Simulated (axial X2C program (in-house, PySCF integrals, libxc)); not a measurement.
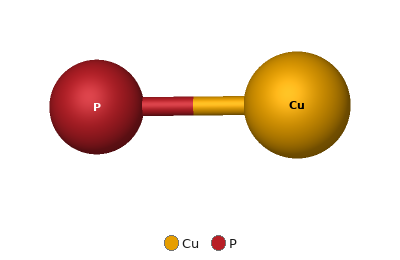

*The molecule at the reference distance of 2.117 Å.*

## CuP⁺: relativistic diatomic calculation

- system: CuP⁺.
- method: EOM-EA-CCSD, two-component X2C with atomic mean-field Coulomb and Gaunt terms, Cu dyall-acv3z, P dyall-av3z (cores contracted) (axial X2C program (in-house, PySCF integrals, libxc))

Input:
```
{"zs": [29, 15], "q": 1, "bas": ["dyall-acv3z", "dyall-av3z"], "r0": 2.17, "eom": "ea", "thr": -2.0, "nmax": 92, "grid": [1, 0.96, 1.045, 0.92, 1.09, 1.15]}
```

The line is the task of a batch: nuclear charges, charge, bases, a first guess of the distance and further settings. This report covers the levels named above. The log is that of the reference distance.

Hardware: 1 thread of Arm Neoverse V1, 112 GiB of memory available, shared host.

Launched within a batch (the task file carries these settings):
```bash
python <driver script> task.json out
```

The program's output:
```
two-component X2C + atomic mean field  HF
basis functions 183  fitting functions 982  grid points 5079
iter        total energy     max residual
   1      -1987.100489193     2.88e+00
   2      -1993.298014251     5.16e-02
   3      -1993.287364839     7.59e-02
   4      -1993.345119447     7.78e-03
   5      -1993.345895336     1.38e-03
   6      -1993.345947391     3.82e-04
   7      -1993.345958521     2.14e-04
   8      -1993.345962033     8.09e-05
   9      -1993.345963255     5.39e-05
  10      -1993.345964011     5.47e-05
  11      -1993.345964566     5.52e-05
  12      -1993.345963891     5.47e-05
  13      -1993.345953890     4.88e-05
  14      -1993.345930484     4.42e-05
  15      -1993.345926669     7.38e-05
  16      -1993.345892223     1.58e-04
  17      -1993.345931736     9.35e-05
  18      -1993.345941839     1.10e-04
  19      -1993.345913904     1.22e-04
  20      -1993.345913884     1.23e-04
  21      -1993.345912501     1.27e-04
  22      -1993.345909644     1.32e-04
  23      -1987.100489193     9.30e+00
  24      -1988.881246293     8.62e+00
  25      -1990.350547698     7.24e+00
  26      -1992.074147218     4.74e+00
  27      -1992.933394214     1.27e+00
  28      -1993.007125039     1.21e+00
  29      -1993.057641020     1.13e+00
  30      -1993.108035484     8.83e-01
  31      -1993.182314424     4.76e-01
  32      -1993.243412141     4.08e-01
  33      -1993.287397821     3.15e-01
  34      -1993.317935733     2.21e-01
  35      -1993.335575497     1.30e-01
  36      -1993.343204421     8.68e-02
  37      -1993.345154393     2.14e-02
  38      -1993.345686199     1.87e-02
  39      -1993.345972105     5.00e-03
  40      -1993.346040477     7.33e-03
  41      -1993.346064131     1.83e-03
  42      -1993.346072123     1.40e-03
  43      -1993.346076276     8.57e-04
  44      -1993.346080289     7.61e-04
  45      -1993.346087319     2.06e-03
  46      -1993.346103990     4.43e-03
  47      -1993.346149708     8.41e-03
  48      -1993.346214159     1.64e-02
  49      -1993.346331657     1.37e-02
  50      -1993.346595057     1.41e-02
  51      -1993.346834754     8.26e-03
  52      -1993.346902355     4.92e-03
  53      -1993.346910753     1.73e-03
  54      -1993.346912754     2.00e-03
  55      -1993.346913519     6.37e-04
  56      -1993.346913674     2.87e-04
  57      -1993.346913734     2.41e-04
  58      -1993.346913760     1.24e-04
  59      -1993.346913764     4.29e-05
  60      -1993.346913768     1.35e-05
  61      -1993.346913770     1.08e-05
  62      -1993.346913770     3.10e-06
  63      -1993.346913770     2.10e-06
  64      -1993.346913770     2.25e-06
  65      -1993.346913770     1.67e-06
converged
one-electron -2971.18693568  Coulomb 958.40605011  exact exchange -88.75501718  xc functional 0.00000000  nuclear repulsion 108.74531687  atomic mean-field constant -0.55632790
correlated 14  virtual 284  natural virtual 92  E(MP2) -0.633707489  MP2 remainder -0.114493811
iter   CCSD correlation   residual
   1     -0.415022522   3.89e-01
   2     -0.458217151   4.18e-01
   3     -0.470761671   9.56e-02
   4     -0.473644423   6.02e-02
   5     -0.473900186   3.26e-02
   6     -0.474875413   1.85e-02
   7     -0.475107376   7.93e-03
   8     -0.474948278   3.67e-03
   9     -0.474948850   2.12e-03
  10     -0.475012112   1.65e-03
  11     -0.474989823   1.49e-03
  12     -0.474991706   1.33e-03
  13     -0.475001917   1.26e-03
  14     -0.475000230   1.23e-03
  15     -0.475004856   1.23e-03
  16     -0.475008295   1.22e-03
  17     -0.475008103   1.22e-03
  18     -0.475006861   1.22e-03
  19     -0.475005519   1.22e-03
  20     -0.475004797   1.22e-03
  21     -0.475004614   1.22e-03
  22     -0.475004099   1.22e-03
  23     -0.475004184   1.22e-03
  24     -0.475004970   1.22e-03
  25     -0.475006274   1.22e-03
  26     -0.475002613   1.22e-03
  27     -0.474998726   1.22e-03
  28     -0.474951462   1.22e-03
  29     -0.474758461   1.21e-03
  30     -0.474768106   1.78e-03
  31     -0.474765561   1.83e-03
  32     -0.474953245   1.84e-03
  33     -0.474647887   1.20e-03
  34     -0.474741512   2.68e-03
  35     -0.474916585   1.99e-03
  36     -0.474912535   1.18e-03
  37     -0.474879775   1.18e-03
  38     -0.474887038   1.17e-03
  39     -0.474870708   1.17e-03
  40     -0.474881303   1.18e-03
  41     -0.474849855   1.17e-03
  42     -0.474824928   1.17e-03
  43     -0.474879678   1.18e-03
  44     -0.474888032   1.17e-03
  45     -0.474903935   1.18e-03
  46     -0.474875626   1.20e-03
  47     -0.474876673   1.21e-03
  48     -0.474901608   1.31e-03
  49     -0.474865252   1.28e-03
  50     -0.474029843   1.24e-03
  51     -0.474141950   7.21e-03
  52     -0.474177121   6.14e-03
  53     -0.474060994   5.83e-03
  54     -0.474879710   6.92e-03
  55     -0.474584828   2.38e-03
  56     -0.463538775   2.27e-03
  57     -0.474894944   1.22e-01
  58     -0.474918387   3.07e-03
  59     -0.474745362   3.41e-03
  60     -0.474162561   6.37e-03
  61     -0.474372205   1.56e-02
  62     -0.474172494   3.31e-03
  63     -0.473987245   5.11e-03
  64     -0.469234621   6.91e-03
  65     -0.474539748   5.74e-02
  66     -0.474227485   1.94e-03
  67     -0.471804272   4.01e-03
  68     -0.474974623   2.87e-02
  69     -0.474992084   1.97e-03
  70     -0.474743178   1.44e-03
(T) None  T1 0.0884  D1 0.1694  max T2 0.109
```

Outcome:

| quantity | value |
| --- | --- |
| outcome | not converged in a step after the SCF shown |
| wall time | 31 s |
| peak memory | 0.91 GiB |

What went wrong:

The SCF whose log is shown converged, but the driver noted: CCSD of the reference did not converge. The run therefore gave no full result. Limits: CCSD of the reference did not converge.
